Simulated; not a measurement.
# Honeycomb BeS monolayer in a perpendicular field

Wanted: the out-of-plane response of the honeycomb BeS monolayer. A positive field points along +c.

Method: plane-wave DFT, PBE-D3(BJ), built-in PAW.

## 1. Starting point

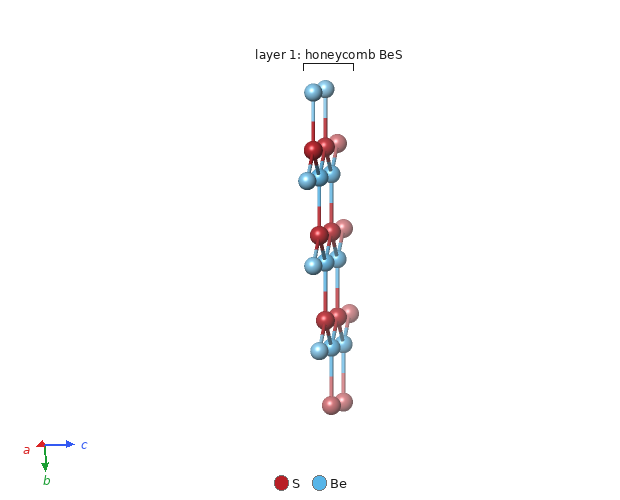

Start, viewed from the side, with the c axis across the page; sulfur red, beryllium blue. 2×3×1 cells are drawn. Some periodic images of atoms are drawn too.

The cell holds 2 atoms: 1 S and 1 Be. Its edges and angles: a = 3.460 Å, b = 3.460 Å, c = 31.000 Å, α = 90.0°, β = 90.0°, γ = 120.0°. Vacuum lies along c.

## 2. Relaxation

The starting cell is a guess, so the in-plane lattice and the atoms are relaxed first, with the slab cut off from its images along the normal.

File input.yaml:

```yaml
crystal:
  lattice:
    - [3.46, 0.0, 0.0]
    - [-1.73, 2.9964478971, 0.0]
    - [0.0, 0.0, 31.0]
  atoms:
    - { symbol: S, position: [0.6666666667, 0.3333333333, 0.5] }
    - { symbol: Be, position: [0.3333333333, 0.6666666667, 0.5] }
  periodic: [true, true, false]
kpoints:
  mp_grid: { grid: [12, 12, 1] }
hamiltonian:
  xc: pbe
  dispersion: d3bj
scf:
  occupations: { method: fermi_dirac, width: 0.05 }
  convergence: { dr2_threshold: 1.0e-09 }
relax:
  f_tol: 0.004
  max_steps: 90
  cell: {}
output:
  write_potential: true
  write_density: true
  volumetric_format: npy
```

Command:

```console
$ dft run input.yaml --threads 2 --pin off --max-ram 3072MiB --backend cpu --events-out ev --progress --plain --runs-dir out
```

Numbers of over 12 decimals in the logs are rounded to 6 here.

The log of the run:

```text
Warning: relax.cell: scf.convergence.dr2_threshold = 1e-9 eV is looser than the 2e-10 eV advised for a relaxation that steers and ends on the stress (1e-10 eV for each atom of the cell: 2). What an SCF threshold leaves in a stress goes as its square root, and in the free energy as the threshold itself, and one threshold admits the most on a small cell: [figures from the program's tests cut] Set scf.convergence.dr2_threshold to 2e-10 eV or tighter. The threshold is an SCF's pass mark: one that does not reach it within its budget of iterations ends unconverged, or closes short of it on a stop that the run arms, and scf.convergence.dr2_threshold's page says what that costs each kind of run
Engine: dft, x86_64-unknown-linux-gnu
Pseudopotentials: kind: paw
Pseudopotential: S, paw, valence charge 6, recommended cutoff 420 eV (normal), S.paw
Pseudopotential: Be, paw, valence charge 2, recommended cutoff 420 eV (normal), Be.paw
Functional definition: PBE
  parameter kappa = 0.804
  parameter beta = 0.066725
  exchange = pbe_x(kappa = kappa, mu = beta*pi^2/3)
  correlation = pbe_c(beta = beta)
Crystal: 2 atoms, lattice volume = 321.399 Å³
Basis set: ecut = 420 eV, 6217 PW (Γ), exchange–correlation on 48×48×432 points (8 copies of the dense FFT grid, shifted against one another)
Bands: 8, of which v1, the nominal top of the filled ones, is band 4 counted from 1 (3 counted from 0)
Symmetry: 12 space group operations
Space group: P-6m2 (ITA 187), of the structure as read, at distance tolerance 6.8e-5 Å
k-points: 19 of 144 (time reversal used)
Non-local potential: S, projectors of the file, l = 0: 2, l = 1: 2, l = 2: 2
Non-local potential: Be, projectors of the file, l = 0: 2, l = 1: 2, l = 2: 1
PAW form: soft (Blöchl's): semilocal exchange-correlation on the pseudo side does not see the compensation charge
PAW one-centre angular grid: S, 110 points (default); XC on 64 Gauss nodes
PAW one-centre angular grid: Be, 110 points (default); XC on 64 Gauss nodes
Initial density: superposition of atomic densities (neutral atoms: chi_scale 0, normalization atom), corrected by the library's trained network
Initial wavefunctions: pseudopotential atomic-orbital guess
Functional: x = pbe(κ = 0.804, μ = 0.219515), c = pbe(β = 0.066725)
SCF iter   1: F=—  HF=-996.802954 eV  |F-HF|=—  |Δ(HF+E_count)|=         —  Δρ=6.75e-4  dr2=6.94e-3  ethr=1.77e-3  ⟨swp⟩=12.6  Hψ=2107  notcnv=0
preconditioner: auto → none  [insulator: Δε(μ)=4.431 eV  Ē_g=11.201 eV  σ=0.050 eV  W_gap=1.00  n_scr=14 (ndim 8)  ℏωp=5.9 eV  f_vac=0.839  D(μ)=0.00/eV (n_scr^D=0)  ε∞_Penn≈1.3]
SCF iter   2: F=—  HF=-996.799765 eV  |F-HF|=—  |Δ(HF+E_count)|=   3.19e-3  Δρ=3.29e-4  dr2=8.40e-4  ethr=8.68e-5  ⟨swp⟩=3.5  Hψ=483  notcnv=0
SCF iter   3: F=—  HF=-996.799388 eV  |F-HF|=—  |Δ(HF+E_count)|=   3.76e-4  Δρ=7.41e-5  dr2=4.08e-5  ethr=1.05e-5  ⟨swp⟩=2.8  Hψ=291  notcnv=0
SCF iter   4: F=—  HF=-996.799416 eV  |F-HF|=—  |Δ(HF+E_count)|=   2.81e-5  Δρ=1.80e-5  dr2=9.70e-7  ethr=5.10e-7  ⟨swp⟩=2.5  Hψ=307  notcnv=0
SCF iter   5: F=—  HF=-996.799439 eV  |F-HF|=—  |Δ(HF+E_count)|=   2.27e-5  Δρ=7.75e-6  dr2=2.86e-7  ethr=1.21e-8  ⟨swp⟩=3.3  Hψ=354  notcnv=0
SCF iter   6: F=—  HF=-996.799439 eV  |F-HF|=—  |Δ(HF+E_count)|=   9.67e-8  Δρ=1.64e-6  dr2=1.24e-8  ethr=3.58e-9  ⟨swp⟩=2.4  Hψ=283  notcnv=0
SCF iter   7: F=-996.799439 eV  HF=-996.799439 eV  |F-HF|=1.69e-9  |Δ(HF+E_count)|=   2.03e-8  Δρ=2.99e-7  dr2=3.09e-10  ethr=1.25e-11  ⟨swp⟩=10.6  Hψ=946  notcnv=0
SCF 1 converged in 7 iterations: F = -996.799439 eV  dr2 = 3.09e-10
  greatest PAW one-centre occupation: 0.847 electrons in one spin orbital (limit 2), on the S atom at site 0 (counted from 0), in its partial waves of l = 0
relax step   1: F+E_penalty+E_count = -996.79943897 eV  Δ(F+E_penalty+E_count) = +0.000e0 eV  max|allowed force component| = 7.401e-17 eV/Å  Δτ_max = 0.0000 Å  P = -0.601 N/m  Ω = 321.399 Å³  fix = [c, alpha, beta]  reactions: c -0.000 N/m  (7 SCF iters, accepted)
Crystal: 2 atoms, lattice volume = 319.930 Å³
Basis set: ecut = 420 eV, 6187 PW (Γ), exchange–correlation on 48×48×432 points (8 copies of the dense FFT grid, shifted against one another)
Initial density: handed on by an earlier stage of this run
Initial wavefunctions: those handed on with the density
iter 1 solved again at ethr=1.45e-6 eV; its pass at ethr=3.10e-3 eV (dr2=1.16e-4 eV) is discarded
SCF iter   1: F=—  HF=-996.800921 eV  |F-HF|=—  |Δ(HF+E_count)|=         —  Δρ=1.59e-4  dr2=1.25e-4  ethr=1.45e-6  ⟨swp⟩=3.7  Hψ=1843  notcnv=0
preconditioner: auto → none  [insulator: Δε(μ)=4.473 eV  Ē_g=11.374 eV  σ=0.050 eV  W_gap=1.00  n_scr=14 (ndim 8)  ℏωp=5.9 eV  f_vac=0.834  D(μ)=0.00/eV (n_scr^D=0)  ε∞_Penn≈1.3]
SCF iter   2: F=—  HF=-996.800867 eV  |F-HF|=—  |Δ(HF+E_count)|=   5.39e-5  Δρ=5.21e-5  dr2=1.23e-5  ethr=1.45e-6  ⟨swp⟩=2.0  Hψ=228  notcnv=0
SCF iter   3: F=—  HF=-996.800844 eV  |F-HF|=—  |Δ(HF+E_count)|=   2.33e-5  Δρ=5.55e-6  dr2=7.07e-8  ethr=1.54e-7  ⟨swp⟩=2.8  Hψ=275  notcnv=0
SCF iter   4: F=—  HF=-996.800862 eV  |F-HF|=—  |Δ(HF+E_count)|=   1.89e-5  Δρ=7.75e-7  dr2=3.20e-9  ethr=8.84e-10  ⟨swp⟩=3.0  Hψ=262  notcnv=0
SCF iter   5: F=-996.800862 eV  HF=-996.800862 eV  |F-HF|=7.98e-11  |Δ(HF+E_count)|=  5.27e-10  Δρ=3.06e-7  dr2=2.35e-10  ethr=1.25e-11  ⟨swp⟩=10.4  Hψ=941  notcnv=0
SCF 2 converged in 5 iterations: F = -996.800862 eV  dr2 = 2.35e-10
relax step   2: F+E_penalty+E_count = -996.80086248 eV  Δ(F+E_penalty+E_count) = -1.424e-3 eV  max|allowed force component| = 2.151e-16 eV/Å  Δτ_max = 0.0000 Å  P = -0.354 N/m  Ω = 319.930 Å³  energy of the carried Pulay correction = +8.822e-6 eV  fix = [c, alpha, beta]  reactions: c -0.000 N/m  (5 SCF iters, accepted)
Crystal: 2 atoms, lattice volume = 317.838 Å³
Basis set: ecut = 420 eV, 6175 PW (Γ), exchange–correlation on 48×48×432 points (8 copies of the dense FFT grid, shifted against one another)
iter 1 solved again at ethr=3.01e-6 eV; its pass at ethr=3.10e-3 eV (dr2=2.41e-4 eV) is discarded
SCF iter   1: F=—  HF=-996.801726 eV  |F-HF|=—  |Δ(HF+E_count)|=         —  Δρ=2.31e-4  dr2=2.60e-4  ethr=3.01e-6  ⟨swp⟩=3.6  Hψ=1767  notcnv=0
preconditioner: auto → none  [insulator: Δε(μ)=4.471 eV  Ē_g=11.410 eV  σ=0.050 eV  W_gap=1.00  n_scr=14 (ndim 8)  ℏωp=5.9 eV  f_vac=0.834  D(μ)=0.00/eV (n_scr^D=0)  ε∞_Penn≈1.3]
SCF iter   2: F=—  HF=-996.801618 eV  |F-HF|=—  |Δ(HF+E_count)|=   1.08e-4  Δρ=7.54e-5  dr2=2.55e-5  ethr=3.01e-6  ⟨swp⟩=2.1  Hψ=229  notcnv=0
SCF iter   3: F=—  HF=-996.801592 eV  |F-HF|=—  |Δ(HF+E_count)|=   2.59e-5  Δρ=8.04e-6  dr2=1.49e-7  ethr=3.19e-7  ⟨swp⟩=2.9  Hψ=276  notcnv=0
SCF iter   4: F=—  HF=-996.801609 eV  |F-HF|=—  |Δ(HF+E_count)|=   1.67e-5  Δρ=9.04e-7  dr2=3.55e-9  ethr=1.87e-9  ⟨swp⟩=2.9  Hψ=261  notcnv=0
SCF iter   5: F=-996.801609 eV  HF=-996.801609 eV  |F-HF|=1.34e-10  |Δ(HF+E_count)|=  4.34e-10  Δρ=3.95e-7  dr2=3.65e-10  ethr=1.25e-11  ⟨swp⟩=10.5  Hψ=937  notcnv=0
SCF 3 converged in 5 iterations: F = -996.801609 eV  dr2 = 3.65e-10
  greatest PAW one-centre occupation: 0.848 electrons in one spin orbital (limit 2), on the S atom at site 0 (counted from 0), in its partial waves of l = 0
relax step   3: F+E_penalty+E_count = -996.80160888 eV  Δ(F+E_penalty+E_count) = -7.464e-4 eV  max|allowed force component| = 3.053e-16 eV/Å  Δτ_max = 0.0000 Å  P = +0.008 N/m  Ω = 317.838 Å³  energy of the carried Pulay correction = +2.146e-5 eV  fix = [c, alpha, beta]  reactions: c +0.000 N/m  (5 SCF iters, accepted)
Initial wavefunctions: pseudopotential atomic-orbital guess (no wavefunctions were taken with the density)
iter 1 solved again at ethr=1.01e-5 eV; its pass at ethr=3.10e-3 eV (dr2=8.09e-4 eV) is discarded
SCF iter   1: F=—  HF=-996.801606 eV  |F-HF|=—  |Δ(HF+E_count)|=         —  Δρ=5.04e-6  dr2=4.41e-8  ethr=1.01e-5  ⟨swp⟩=3.4  Hψ=2666  notcnv=0
eigensolver tolerance schedule: the retry pair's looser diagonalisation over-reported the residual by 18339.39 of it (diagonalisation noise at an unbounded share of the residual, at the tolerance the schedule requests for it); recorded, not acted on — ethr = c·dr2/N_el stays at c = 1.0e-1
preconditioner: auto → none  [insulator: Δε(μ)=4.476 eV  Ē_g=11.397 eV  σ=0.050 eV  W_gap=1.00  n_scr=14 (ndim 8)  ℏωp=5.9 eV  f_vac=0.835  D(μ)=0.00/eV (n_scr^D=0)  ε∞_Penn≈1.3]
SCF iter   2: F=—  HF=-996.801589 eV  |F-HF|=—  |Δ(HF+E_count)|=   1.80e-5  Δρ=2.92e-6  dr2=2.29e-8  ethr=5.52e-10  ⟨swp⟩=4.9  Hψ=417  notcnv=0
SCF iter   3: F=—  HF=-996.801589 eV  |F-HF|=—  |Δ(HF+E_count)|=   5.69e-9  Δρ=1.70e-6  dr2=5.77e-9  ethr=2.86e-10  ⟨swp⟩=2.1  Hψ=227  notcnv=0
SCF iter   4: F=—  HF=-996.801589 eV  |F-HF|=—  |Δ(HF+E_count)|=  5.45e-10  Δρ=1.03e-6  dr2=1.92e-9  ethr=7.22e-11  ⟨swp⟩=1.6  Hψ=177  notcnv=0
iter 5 met the thresholds in force, and the SCF goes on: an eigenvalue changes by 1.04 meV, over its tolerance of 1.01 meV (output.eigenvalues, Limitations)
SCF iter   5: F=-996.801589 eV  HF=-996.801589 eV  |F-HF|=5.62e-11  |Δ(HF+E_count)|=  5.81e-11  Δρ=9.52e-8  dr2=1.09e-11  ethr=1.25e-11  ⟨swp⟩=13.3  Hψ=1261  notcnv=0
SCF iter   6: F=-996.801589 eV  HF=-996.801589 eV  |F-HF|=5.80e-12  |Δ(HF+E_count)|=  6.10e-11  Δρ=7.23e-8  dr2=9.54e-12  ethr=1.00e-12  ⟨swp⟩=5.8  Hψ=718  notcnv=0
SCF 4 converged in 6 iterations: F = -996.801589 eV  dr2 = 9.54e-12
relax step   4: F+E_penalty+E_count = -996.80158852 eV  Δ(F+E_penalty+E_count) = +2.036e-5 eV  max|allowed force component| = 3.053e-16 eV/Å  Δτ_max = 0.0000 Å  P = +0.008 N/m  Ω = 317.838 Å³  fix = [c, alpha, beta]  reactions: c +0.000 N/m  stress off target by 8.03e-3 N/m on what of the cell is left free  SCF on the basis re-selected at this cell (its energy is not comparable with the rows above)  (6 SCF iters)
basis re-selected at this cell: Δ(F+E_penalty+E_count) = +2.036e-5 eV, ΔP = -0.000 N/m vs the last step (what re-selecting the basis moved, of the pressure what is left beyond the Pulay correction that the steps carried, after the strain that the cell walked since its last selection, with what the two solves' SCF thresholds leave and, on support functions, any second-order correction that the steps lacked; it is no m [...]
SCF converged after 6 iterations
an eigenvalue changed by more than its tolerance at an iteration that met the thresholds in force, so the SCF went on 1 time: the last check found none over its tolerance
Free energy (F): -996.801589 eV
Harris-Foulkes:  -996.801589 eV  (|F-HF|=5.80e-12)
Internal energy: -996.801589 eV  (E = F + TS)
E sigma→0 (E₀):  -996.801589 eV
Fermi energy:    -4.192987 eV
--- Per-component energies (eV) ---
  E_band       = -86.754131
  E_kinetic    = 127.111964
  E_local      = -4144.334482  (includes V_loc(G=0)·N_el)
  E_nonlocal   = 33.074221
  E_hartree    = 2005.726235
  E_xc         = -116.442942
  E_vxc        = -107.556917  (∫ρ·V_xc dr)
  E_paw        = -660.039692  (= ΣΔE_a)
  E_vpaw       = -6.501345  (= ΣTr[D̂ρ^β])
  E_aug_tail   = 0.000001  (compensation charges beyond the density's cutoff)
  E_ewald      = 1758.348559
  E_disp       = -0.245452  (pairwise vdW)
  E_smearing   = -0.000000  (= −TS)
  E_closure    = 0.000000  (closes the sum)
  Σ components = -996.801589   (vs F -996.801589, Δ=0.00e0)
--- Forces (eV/Å), atoms counted from 1 ---
  atom   1  S     -0.00000000    -0.00000000    -0.00000000
  atom   2  Be    -0.00000000    -0.00000000    -0.00000000
  max |Σ_I F_I| component: 1.02e-15 eV/Å
--- 2D stress c σ (N/m, compression-positive) ---
        0.008031       0.000000      -0.000000
        0.000000       0.008031       0.000000
       -0.000000       0.000000       0.000000
  P = ½ c Tr σ = 0.0080 N/m
--- Band table (eV; the first three rows and the last of 19) ---
  k-point 0: bands = ["-18.6174", "-8.5072", "-6.9665", "-6.9665", "-1.4133 (-1.4133°)", "-0.2581 (-0.2600°)", "0.1628", "0.1684"]
  k-point 1: bands = ["-18.5613", "-8.4239", "-7.3274", "-7.0965", "-1.2540 (-1.2540°)", "-0.1582 (-0.1597°)", "0.0115", "0.3433"]
  k-point 2: bands = ["-18.4005", "-8.1858", "-8.1804", "-7.4143", "-0.9174 (-0.9174°)", "-0.0994 (-0.0995°)", "0.0988", "0.7133"]
  k-point 18: bands = ["-17.4043", "-10.2900", "-10.1214", "-6.4220", "-1.8084", "1.6663", "3.0745", "3.3102"]
  ° read free of the cell's end (the report's vacuum.weakly_bound_levels)
--- Relaxed structure (3 steps of the walk, 3 accepted, 1 SCFs on fresh bases) ---
  F+E_penalty+E_count = -996.80158852 eV   max|allowed force component| = 3.053e-16 eV/Å   (the final SCF, on the basis selected at the relaxed cell)
  cell:  # Å, volume = 317.8382 Å³
    - [3.440780, 0, 0]
    - [-1.720390, 2.979803, 0]
    - [0, 0, 31.0]
  atoms:
    - { symbol: S, position: [0.666667, 0.333333, 0.5] }
    - { symbol: Be, position: [0.333333, 0.666667, 0.5] }
```

Wall time 13 s (2 threads of Intel Xeon at 2.70GHz, shared host); peak memory 0.5 GiB.

Step by step:

```tsv
step	energy less that of the first step (eV)	largest force component (eV/Å)	volume (Å³)
1	0.0000	0.0000	321.40
2	-0.0014	0.0000	319.93
3	-0.0022	0.0000	317.84
4*	-0.0022	0.0000	317.84
```

Relaxation steps marked * repeat the geometry before them on a plane-wave basis chosen anew for their cell, so energy and pressure can jump there.

Forces are held to the 12 operations that the run works with; a distortion that breaks them can't arise in this run.

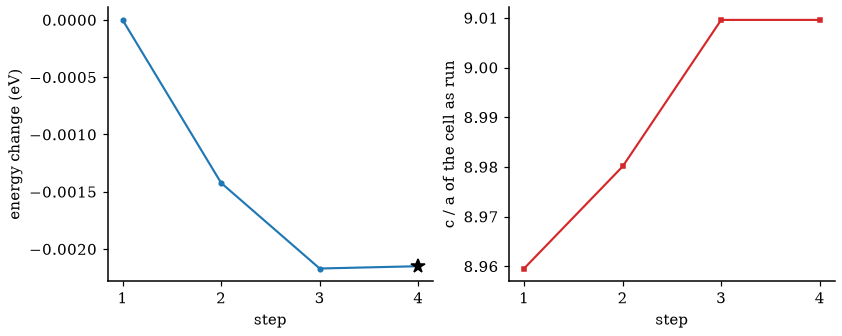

Energy and cell shape along the relaxation. Stars mark steps on a basis chosen anew.

```tsv
cell as run	before	after	change
a (Å)	3.460	3.441	-0.6 %
b (Å)	3.460	3.441	-0.6 %
```

The relaxed structure:

```cif
data_structure
_symmetry_space_group_name_H-M 'P 1'
_symmetry_Int_Tables_number 1
_cell_length_a 3.4408
_cell_length_b 3.4408
_cell_length_c 31.0000
_cell_angle_alpha 90.000
_cell_angle_beta 90.000
_cell_angle_gamma 120.000
_cell_volume 317.84
loop_
_atom_site_label
_atom_site_type_symbol
_atom_site_fract_x
_atom_site_fract_y
_atom_site_fract_z
_atom_site_occupancy
S1 S 0.66667 0.33333 0.50000 1
Be2 Be 0.33333 0.66667 0.50000 1
```

Numbers from this step:

* gap on the k-mesh: 4.476 eV

The lattice constant a goes from 3.460 to 3.441 Å.

[end of part 1 of 2]

[Logs are printed without paths, hosts, clocks, repeated set-up lines and the standing remarks that a program may print on its own settings, such as how far it seeks lower states.]

[Hosts, paths, dates, database ids (printed as entryN), source tags and the programs' standing remarks are cut or masked in the printed files.]

[Maps of the electrostatic potential energy from the program leave out the sawtooth potential of an applied field or a dipole correction, so their vacuum need not be flat; planar profiles and work functions include it.]
